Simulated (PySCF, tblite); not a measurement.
# C₆H₄Br₂: changes of charge, electronic excitations

Wanted: changes of charge, electronic excitations for C₆H₄Br₂ (`Brc1ccc(Br)cc1`).

Computed with tblite 0.8.0 and PySCF 2.14.0 and routines of our own; the level stands in each step. Atoms count from 0.

## 1. The system as given

12 atoms, charge 0, multiplicity 1; geometry from: start built from the parent or by distance geometry.

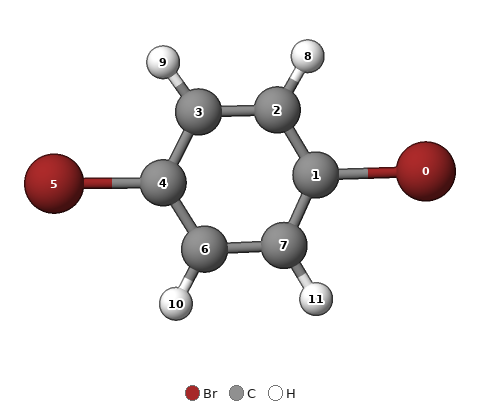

The starting geometry (bromine red, carbon grey, hydrogen white).

## 2. Relaxing the molecule with GFN2-xTB

Job settings and geometry (Å):

```
{"job": {"kind": "relax", "xc": "GFN2-xTB", "basis": "xTB"}, "charge": 0, "multiplicity": 1}
Br     3.275100     0.013800    -0.023300
C      1.334600     0.024100    -0.030400
C      0.690800     1.197800     0.010500
C     -0.696800     1.213600    -0.005800
C     -1.369500    -0.011100     0.018900
Br    -3.291400     0.045500     0.009900
C     -0.676800    -1.208900    -0.018300
C      0.725000    -1.196300    -0.010000
H      1.261500     2.123300     0.011300
H     -1.293000     2.113500     0.031800
H     -1.217300    -2.153000    -0.019800
H      1.260000    -2.163500    -0.026900
```

Command:

```sh
$ OMP_NUM_THREADS=1 python redox_run.py task.json out
```

This one command runs all jobs of the session in turn.

The program printed:

```text
step      E/eV     max force
  0    -626.81077    2.666
  1    -626.90695    1.343
  2    -626.92775    0.347
  3    -626.93607    0.220
  4    -626.94178    0.267
  5    -626.94488    0.165
  6    -626.94667    0.116
  7    -626.94821    0.106
  8    -626.94929    0.082
  9    -626.94985    0.057
 10    -626.95006    0.031
 11    -626.95020    0.034
 12    -626.95034    0.039
 13    -626.95044    0.024
 14    -626.95049    0.016
 15    -626.95051    0.014
 16    -626.95053    0.016
 17    -626.95055    0.013
 18    -626.95056    0.007
```

Along the way:

| step | energy from step 0 (eV) | largest force (eV/Å) |
| --- | --- | --- |
| 0 | 0.0000 | 2.6665 |
| 1 | -0.0962 | 1.3425 |
| 2 | -0.1170 | 0.3465 |
| 3 | -0.1253 | 0.2198 |
| 4 | -0.1310 | 0.2669 |
| 5 | -0.1341 | 0.1650 |
| 6 | -0.1359 | 0.1156 |
| 7 | -0.1374 | 0.1064 |
| 8 | -0.1385 | 0.0824 |
| 9 | -0.1391 | 0.0574 |
| 10 | -0.1393 | 0.0311 |
| 11 | -0.1394 | 0.0343 |
| 12 | -0.1396 | 0.0391 |
| 13 | -0.1397 | 0.0240 |
| 14 | -0.1397 | 0.0163 |
| 15 | -0.1397 | 0.0142 |
| 16 | -0.1398 | 0.0157 |
| 17 | -0.1398 | 0.0128 |
| 18 | -0.1398 | 0.0072 |

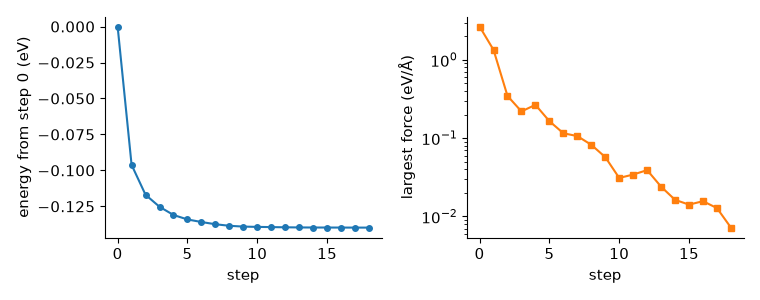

Energy and largest force along the relaxation.

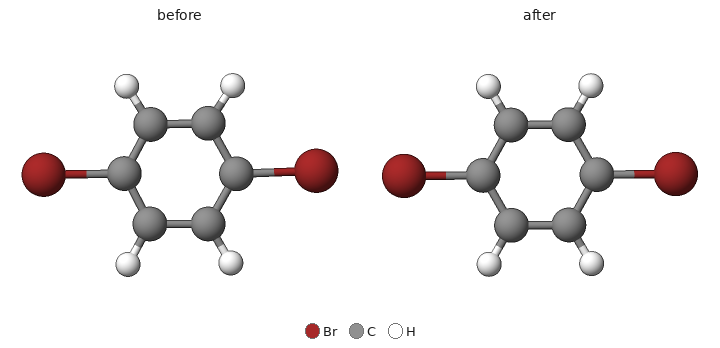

Before and after, at one scale.

Distances of close pairs at the start and the end, largest changes first:

| bond | before (Å) | after (Å) | change (Å) |
| --- | --- | --- | --- |
| C1–C2 | 1.339 | 1.386 | +0.046 |
| Br0–C1 | 1.941 | 1.903 | -0.038 |
| C7–H11 | 1.105 | 1.079 | -0.027 |
| C1–C7 | 1.364 | 1.386 | +0.021 |
| C4–Br5 | 1.923 | 1.902 | -0.020 |
| C6–C7 | 1.402 | 1.383 | -0.019 |
| C3–C4 | 1.398 | 1.386 | -0.012 |
| C6–H10 | 1.088 | 1.079 | -0.009 |

The final coordinates are the input of the step that follows.

## 3. Harmonic vibrations with GFN2-xTB

Job settings and geometry (Å):

```
{"job": {"kind": "ir", "xc": "GFN2-xTB", "basis": "xTB"}, "charge": 0, "multiplicity": 1}
Br     3.274190     0.009662    -0.025238
C      1.371518     0.003731    -0.012679
C      0.687883     1.208930     0.003398
C     -0.694792     1.205272     0.011774
C     -1.371071    -0.004120     0.003640
Br    -3.273472    -0.008965     0.012396
C     -0.687639    -1.209498    -0.011839
C      0.695142    -1.205661    -0.019099
H      1.228343     2.142449     0.009052
H     -1.240752     2.135677     0.024925
H     -1.228333    -2.142960    -0.017787
H      1.241380    -2.135889    -0.030596
```

The program printed:

```text
mode    cm-1     km/mol
  1      72.5      3.92
  2     158.8      4.02
  3     199.1      0.00
  4     264.1      0.00
  5     294.8      0.00
  6     371.5      0.00
  7     401.1     11.05
  8     448.0      0.46
  9     595.3      0.00
 10     644.3      0.00
 11     681.3      0.00
 12     799.5     36.58
 13     862.4      0.00
 14     907.3      0.00
 15     919.1      0.00
 16     956.0     65.13
 17    1085.7     21.93
 18    1099.6      0.00
 19    1130.4     16.08
 20    1190.6      0.00
 21    1257.1      0.00
 22    1314.9      4.84
 23    1394.5      3.46
 24    1430.7     79.83
 25    1562.0      0.00
 26    1570.7      0.00
 27    3100.2      0.31
 28    3101.0     35.78
 29    3109.9      1.28
 30    3110.6      0.09
ZPE 203.562  H(298)-E 225.629  G(298)-E 117.456 kJ/mol  S 362.82 J/(mol K)
```

Which atoms move in the most intense modes:

| cm⁻¹ | km/mol | atoms |
| --- | --- | --- |
| 401 | 11.1 | Br5 16 %, Br0 16 %, C6 12 %, C7 12 % |
| 800 | 36.6 | H8 18 %, H10 18 %, H11 18 %, H9 18 % |
| 956 | 65.1 | C1 18 %, C4 18 %, C6 15 %, C3 15 % |
| 1086 | 21.9 | H11 16 %, H8 15 %, H10 15 %, H9 15 % |
| 1130 | 16.1 | H10 21 %, H11 21 %, H8 20 %, H9 20 % |
| 1315 | 4.8 | C1 18 %, C4 18 %, C6 16 %, C7 16 % |
| 1431 | 79.8 | C7 12 %, C6 12 %, C3 12 %, C2 12 % |
| 3101 | 35.8 | H9 32 %, H8 23 %, H11 20 %, H10 18 % |

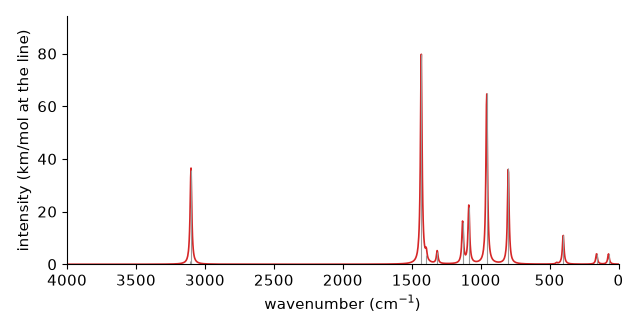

The infrared spectrum from these modes, unscaled. Lines are broadened to a width of 14 cm⁻¹ (Lorentzian).

## 4. Relaxing the molecule at PBE0-D3(BJ)/def2-SVP

The job, as its differences from that of step 3:

```diff
@@ -1,2 +1,2 @@
-{"job": {"kind": "ir", "xc": "GFN2-xTB", "basis": "xTB"}, "charge": 0, "multiplicity": 1}
+{"job": {"xc": "PBE0", "basis": "def2-SVP", "d3": "d3bj", "grid": 1, "kind": "geom"}, "charge": 0, "multiplicity": 1}
 Br     3.274190     0.009662    -0.025238
```

The program printed:

```text
step   0  E = -5377.71346608  max force = 0.014649
step   1  E = -5377.71450798  max force = 0.002139
step   2  E = -5377.71453369  max force = 0.000305
step   3  E = -5377.71453422  max force = 0.000024
optimisation converged
```

Run time: 66 s. Hardware: 1 thread of Arm Neoverse V1, shared host.

Step by step:

| step | energy from step 0 (eV) | largest force component (eV/Å) |
| --- | --- | --- |
| 0 | 0.0000 | 0.7533 |
| 1 | -0.0284 | 0.1100 |
| 2 | -0.0291 | 0.0157 |
| 3 | -0.0291 | 0.0012 |

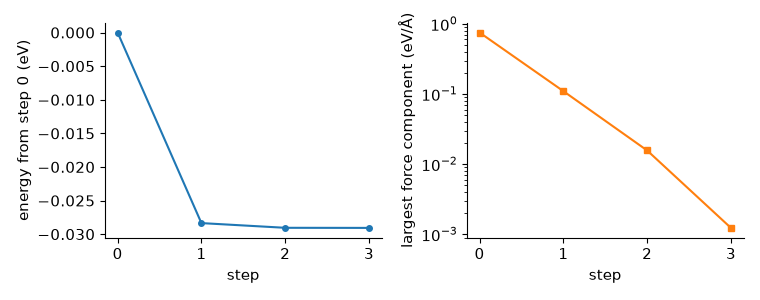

Energy and force, step by step.

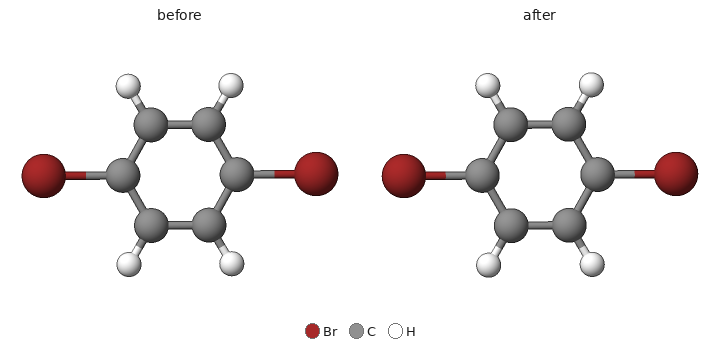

The geometry before (left) and after (right).

Distances of close pairs at the start and the end, largest changes first:

| bond | before (Å) | after (Å) | change (Å) |
| --- | --- | --- | --- |
| Br0–C1 | 1.903 | 1.885 | -0.018 |
| C4–Br5 | 1.902 | 1.885 | -0.018 |
| C2–H8 | 1.079 | 1.091 | +0.012 |
| C6–H10 | 1.079 | 1.091 | +0.012 |
| C7–H11 | 1.079 | 1.091 | +0.012 |
| C3–H9 | 1.079 | 1.091 | +0.012 |
| C2–C3 | 1.383 | 1.393 | +0.010 |
| C6–C7 | 1.383 | 1.393 | +0.010 |

The final coordinates are the input of the step that follows.

| at the end point | value |
| --- | --- |
| point group (found at 0.08 Å tolerance) | D2h |
| rotational constants (GHz, main isotopes) | 5.665, 0.286, 0.273 |
| dipole moment (D) | 0.00 |

## 5. Harmonic vibrations (C6H4Br2): PBE0-D3(BJ)/def2-SVP

Job settings and geometry (Å):

```
{"job": {"xc": "PBE0", "basis": "def2-SVP", "d3": "d3bj", "grid": 2, "kind": "hessian"}, "charge": 0, "multiplicity": 1}
Br     3.270790     0.008482    -0.024127
C      1.386055     0.003501    -0.012760
C      0.693373     1.213376     0.004541
C     -0.699256     1.209684     0.013002
C     -1.385673    -0.003837     0.004106
Br    -3.270412    -0.008798     0.015732
C     -0.693005    -1.213708    -0.013214
C      0.699621    -1.210020    -0.021672
H      1.239301     2.158148     0.011306
H     -1.250053     2.151551     0.026406
H     -1.238928    -2.158473    -0.019974
H      1.250422    -2.151885    -0.035071
```

The program printed:

```text
coarse grid: 55632 points
cycle   1  E = -5377.6929121713  dE = -8.620e-01  |g| = 2.899e-01  |ddm| = 4.600e+00
cycle   2  E = -5377.6902450754  dE =  2.667e-03  |g| = 3.177e-01  |ddm| = 6.668e-01
cycle   3  E = -5377.7137468548  dE = -2.350e-02  |g| = 5.619e-02  |ddm| = 3.287e-01
cycle   4  E = -5377.7144335743  dE = -6.867e-04  |g| = 1.957e-02  |ddm| = 8.506e-02
cycle   5  E = -5377.7145211323  dE = -8.756e-05  |g| = 6.335e-03  |ddm| = 3.356e-02
cycle   6  E = -5377.7145338276  dE = -1.270e-05  |g| = 1.446e-03  |ddm| = 1.180e-02
cycle   7  E = -5377.7145342146  dE = -3.870e-07  |g| = 1.358e-04  |ddm| = 1.909e-03
final grid: 114888 points
cycle   8  E = -5377.7144812735  dE = -3.837e-08  |g| = 1.409e-04  |ddm| = 1.842e-03
cycle   9  E = -5377.7144812676  dE =  5.855e-09  |g| = 1.996e-04  |ddm| = 4.712e-04
cycle  10  E = -5377.7144812787  dE = -1.104e-08  |g| = 2.342e-05  |ddm| = 2.673e-04
cycle  11  E = -5377.7144812787  dE = -7.549e-11  |g| = 3.756e-06  |ddm| = 2.008e-05
converged SCF energy = -5377.7144812787

mode    cm-1
  1      79.0
  2     169.6
  3     220.8
  4     274.5
  5     318.5
  6     419.9
  7     449.2
  8     498.7
  9     635.4
 10     725.8
 11     736.7
 12     837.5
 13     838.8
 14     977.9
 15     992.1
 16    1018.3
 17    1103.0
 18    1114.0
 19    1118.3
 20    1185.4
 21    1294.8
 22    1365.6
 23    1433.8
 24    1508.9
 25    1648.8
 26    1659.0
 27    3228.1
 28    3229.6
 29    3241.2
 30    3242.5
ZPE 212.731  H(298)-E 233.837  G(298)-E 127.391 kJ/mol  S 357.02 J/(mol K)
```

Wall time 12 min (1 thread of Arm Neoverse V1, shared host); peak memory 2.6 GiB.

Zero-point energy 212.73 kJ/mol (xTB gave 203.56).

## 6. Single point (C6H4Br2): wB97X-D3(BJ)/ma-def2-TZVP

Geometry: PBE0-D3(BJ)/def2-SVP.

The job, as its differences from that of step 5:

```diff
@@ -1,2 +1,2 @@
-{"job": {"xc": "PBE0", "basis": "def2-SVP", "d3": "d3bj", "grid": 2, "kind": "hessian"}, "charge": 0, "multiplicity": 1}
+{"job": {"kind": "sp", "xc": "wB97X", "basis": "ma-def2-TZVP", "d3": "d3bj", "grid": 2}, "charge": 0, "multiplicity": 1}
 Br     3.270790     0.008482    -0.024127
```

The program printed:

```text
coarse grid: 55632 points
cycle   1  E = -5379.3203793554  dE = -3.778e-01  |g| = 5.125e-01  |ddm| = 6.378e+00
cycle   2  E = -5379.3488735863  dE = -2.849e-02  |g| = 3.822e-01  |ddm| = 3.279e+00
cycle   3  E = -5379.3764200499  dE = -2.755e-02  |g| = 7.337e-02  |ddm| = 1.050e+00
cycle   4  E = -5379.3777633758  dE = -1.343e-03  |g| = 2.903e-02  |ddm| = 2.171e-01
cycle   5  E = -5379.3779594125  dE = -1.960e-04  |g| = 4.640e-03  |ddm| = 7.765e-02
cycle   6  E = -5379.3779697587  dE = -1.035e-05  |g| = 1.804e-03  |ddm| = 3.688e-02
cycle   7  E = -5379.3779712764  dE = -1.518e-06  |g| = 5.074e-04  |ddm| = 1.921e-02
final grid: 114888 points
cycle   8  E = -5379.3779290537  dE = -1.317e-07  |g| = 3.015e-04  |ddm| = 1.188e-02
cycle   9  E = -5379.3779290762  dE = -2.252e-08  |g| = 2.474e-04  |ddm| = 2.325e-03
cycle  10  E = -5379.3779290907  dE = -1.446e-08  |g| = 3.682e-05  |ddm| = 4.578e-04
cycle  11  E = -5379.3779290922  dE = -1.537e-09  |g| = 1.709e-05  |ddm| = 6.739e-04
converged SCF energy = -5379.3779290922
```

Wall time 42 s (1 thread of Arm Neoverse V1, shared host); peak memory 1.8 GiB.

## 7. Single point (C₆H₄Br₂+ (doublet)): wB97X-D3(BJ)/ma-def2-TZVP

Geometry: PBE0-D3(BJ)/def2-SVP, that of another charge or spin state.

The job, as its differences from that of step 6:

```diff
@@ -1,2 +1,2 @@
-{"job": {"kind": "sp", "xc": "wB97X", "basis": "ma-def2-TZVP", "d3": "d3bj", "grid": 2}, "charge": 0, "multiplicity": 1}
+{"job": {"kind": "sp", "xc": "wB97X", "basis": "ma-def2-TZVP", "d3": "d3bj", "grid": 2}, "charge": 1, "multiplicity": 2}
 Br     3.270790     0.008482    -0.024127
```

The program printed:

```text
final grid: 114888 points
cycle   1  E = -5379.0347234907  dE = -1.314e-02  |g| = 1.557e-01  |ddm| = 1.333e+00
cycle   2  E = -5379.0341538963  dE =  5.696e-04  |g| = 1.632e-01  |ddm| = 6.026e-01
cycle   3  E = -5379.0475926024  dE = -1.344e-02  |g| = 1.988e-02  |ddm| = 2.951e-01
cycle   4  E = -5379.0478127593  dE = -2.202e-04  |g| = 7.309e-03  |ddm| = 1.324e-01
cycle   5  E = -5379.0479707153  dE = -1.580e-04  |g| = 3.488e-03  |ddm| = 1.045e-01
cycle   6  E = -5379.0480139123  dE = -4.320e-05  |g| = 1.368e-03  |ddm| = 2.780e-02
cycle   7  E = -5379.0480212055  dE = -7.293e-06  |g| = 6.865e-04  |ddm| = 2.240e-02
cycle   8  E = -5379.0480225182  dE = -1.313e-06  |g| = 2.768e-04  |ddm| = 6.093e-03
cycle   9  E = -5379.0480227341  dE = -2.160e-07  |g| = 5.710e-05  |ddm| = 5.539e-03
cycle  10  E = -5379.0480227461  dE = -1.200e-08  |g| = 2.112e-05  |ddm| = 1.570e-03
cycle  11  E = -5379.0480227473  dE = -1.223e-09  |g| = 7.600e-06  |ddm| = 1.811e-04
converged SCF energy = -5379.0480227473
```

It took 75 s on 1 thread of Arm Neoverse V1, shared host; peak memory 1.8 GiB.

[end of part 1 of 3]
